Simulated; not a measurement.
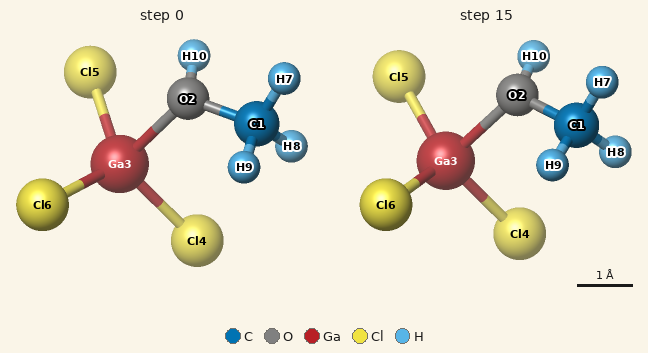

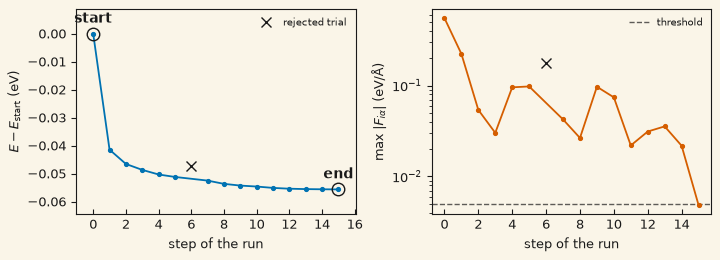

First and last geometry of a relaxation of CH₄Cl₃GaO, with the history of the run. The picture is a ball-and-stick view, seen at a tilt.

The start comes from PBE-D4/def2-SVP.

Level of theory: RKS PBE0-D4/def2-TZVP. Set-up: force threshold 0.005 eV/Å; at most 150 steps.

Q: What do the curves and the structures tell?

A: It converged. The energy falls by 0.056 eV in 14 accepted moves (15 points after the start). The largest force component goes from 0.55 to 0.0049 eV/Å. The line search rejected the trial step at point 6 of the run, counted from 0. Cl6 moves most after the best rigid fit: 0.40 Å. Largest moves by element: Cl 0.40 Å, H 0.34 Å, O 0.21 Å, C 0.10 Å, Ga 0.08 Å. Near-neighbour distances that change, for instance: Ga3–Cl5 2.184 → 2.147 Å, O2–Ga3 2.075 → 2.042 Å, Ga3–Cl4 2.173 → 2.151 Å, O2–H10 0.982 → 0.964 Å. Among the angles between lasting bonds that change: Ga3–O2–H10 102.6° → 110.4°, O2–Ga3–Cl5 91.1° → 95.8°, O2–Ga3–Cl6 103.7° → 100.7°. Among other motions, groups turn about O2–Ga3 by about 20°.

```json
{"step": "0", "E − E(0), eV": "0.0000", "largest force component, eV/Å": "0.5516", "note": ""}
{"step": "1", "E − E(0), eV": "-0.0414", "largest force component, eV/Å": "0.2231", "note": ""}
{"step": "2", "E − E(0), eV": "-0.0465", "largest force component, eV/Å": "0.0540", "note": ""}
{"step": "3", "E − E(0), eV": "-0.0487", "largest force component, eV/Å": "0.0302", "note": ""}
{"step": "4", "E − E(0), eV": "-0.0503", "largest force component, eV/Å": "0.0956", "note": ""}
{"step": "5", "E − E(0), eV": "-0.0512", "largest force component, eV/Å": "0.0977", "note": ""}
{"step": "6", "E − E(0), eV": "-0.0474", "largest force component, eV/Å": "0.1787", "note": "rejected"}
{"step": "7", "E − E(0), eV": "-0.0525", "largest force component, eV/Å": "0.0424", "note": ""}
{"step": "8", "E − E(0), eV": "-0.0537", "largest force component, eV/Å": "0.0265", "note": ""}
{"step": "9", "E − E(0), eV": "-0.0543", "largest force component, eV/Å": "0.0970", "note": ""}
{"step": "10", "E − E(0), eV": "-0.0546", "largest force component, eV/Å": "0.0742", "note": ""}
{"step": "11", "E − E(0), eV": "-0.0551", "largest force component, eV/Å": "0.0219", "note": ""}
{"step": "12", "E − E(0), eV": "-0.0554", "largest force component, eV/Å": "0.0312", "note": ""}
{"step": "13", "E − E(0), eV": "-0.0555", "largest force component, eV/Å": "0.0355", "note": ""}
{"step": "14", "E − E(0), eV": "-0.0556", "largest force component, eV/Å": "0.0218", "note": ""}
{"step": "15", "E − E(0), eV": "-0.0556", "largest force component, eV/Å": "0.0049", "note": ""}
```

Cost: the PBE0-D4/def2-TZVP relaxation behind this (10 atoms in its input) took 2 min on 4 threads of Arm Neoverse V1. Launch command: `dft run in.yaml --threads 4 --pin off --events-out ev --progress --plain --max-ram 11315MiB`. The host was shared with other jobs. The program was a development build.
